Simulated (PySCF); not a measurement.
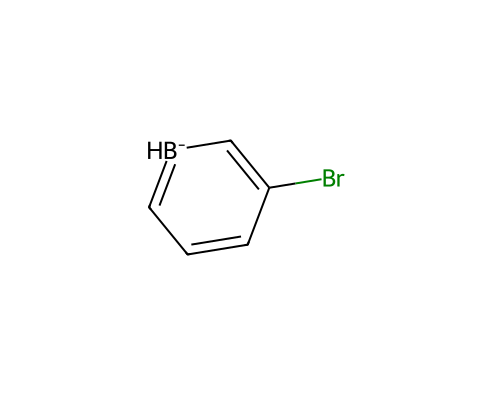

State: charge −1, singlet. Computed geometry: GFN2-xTB optimisation. No frequency run is at hand to confirm it as a minimum. Properties computed with B3LYP/pcJ-1 (pcSseg-1 on Br), gas phase (PySCF 2.14.0).

Question: Estimate the HOMO energy (Kohn–Sham orbital).

Answer: −0.87 eV.

The geometry is semi-empirical. Around B, Br such bond lengths and angles can be off by a tenth of an ångström or more and by several degrees, and values that hang on the shape move with them.

The PySCF run behind this (12 atoms in its input) took 64 s of wall time on one thread (processor not recorded).
